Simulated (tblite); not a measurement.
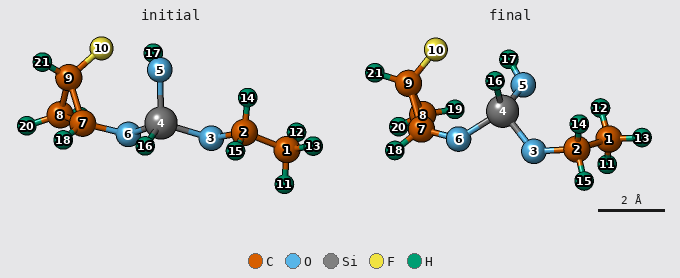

The structure of C$_{5}$H$_{11}$FO$_{3}$Si before (left) and after (right) a relaxation, at one scale.

The picture is a ball-and-stick view, seen at a tilt.

These are results of tblite, GFN2-xTB geometry optimisation, gas phase, not measurements. 

Question: Summarise the run.

Answer: The energy falls by 0.504 eV in 268 geometry steps. The atom that moves furthest after the best rigid fit is H16 (2.01 Å). By element the largest moves are H 2.01 Å, O 1.70 Å, F 0.92 Å, C 0.71 Å, Si 0.37 Å. Among the contacts that change: O6–C7 1.446 → 1.358 Å, Si4–H16 1.500 → 1.460 Å, O3–Si4 1.640 → 1.605 Å, C2–O3 1.429 → 1.398 Å. Among the angles between lasting bonds that change: Si4–O6–C7 118.7° → 132.2°, O3–Si4–O6 111.0° → 98.2°, C2–O3–Si4 119.5° → 127.4°. Groups turn about C2–O3 by about 105°, O6–C7 by about 95°, Si4–O5 by about 95°.

The GFN2-xTB geometry optimisation behind this (21 atoms in its input) took 4.2 s (wall time) on one thread of Arm Neoverse N1, with a peak memory of 0.18 GiB. The host was shared with other jobs.
